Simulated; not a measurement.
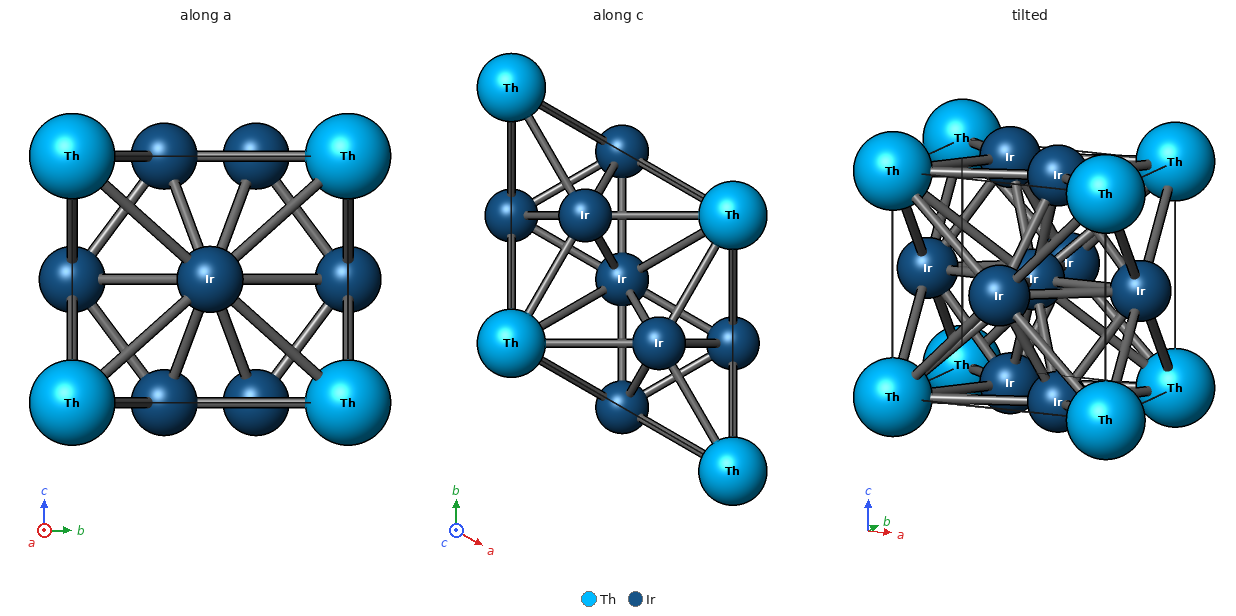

This ball-and-stick model is shown along the a axis, along the c axis and slightly off an axis. Atoms at the boundary of the conventional unit cell (the box) are drawn once for each face, edge or corner they touch.

Cell constants: a = 5.552 Å, b = 5.552 Å, c = 4.297 Å, α = 90.00°, β = 90.00°, γ = 120.00°.

> Find the formula by counting the atoms in the cell.

ThIr₅. The cell holds 1 Th, 5 Ir, counting shared atoms by their share.

> What structure family is shown?

CaCu₅ type.

> What kind of network do the bonds form?

The bonds build a three-dimensional framework.

The structure was taken from a structure type known for this compound. Earlier steps of the study may have refined or changed the cell and positions. The program was used for an electronic-structure calculation on it.

At this level of theory the cell isn't at rest (stretched, at -20 GPa), so its distances can differ from those at equilibrium, the more so the softer the solid.

Time and hardware: a run of the PBEsol single point behind this (6 atoms in its input) took 1.9 s (wall time) on 4 threads of Arm Neoverse V2, with a peak memory of 0.48 GiB. The host was shared, and the program was a development build.
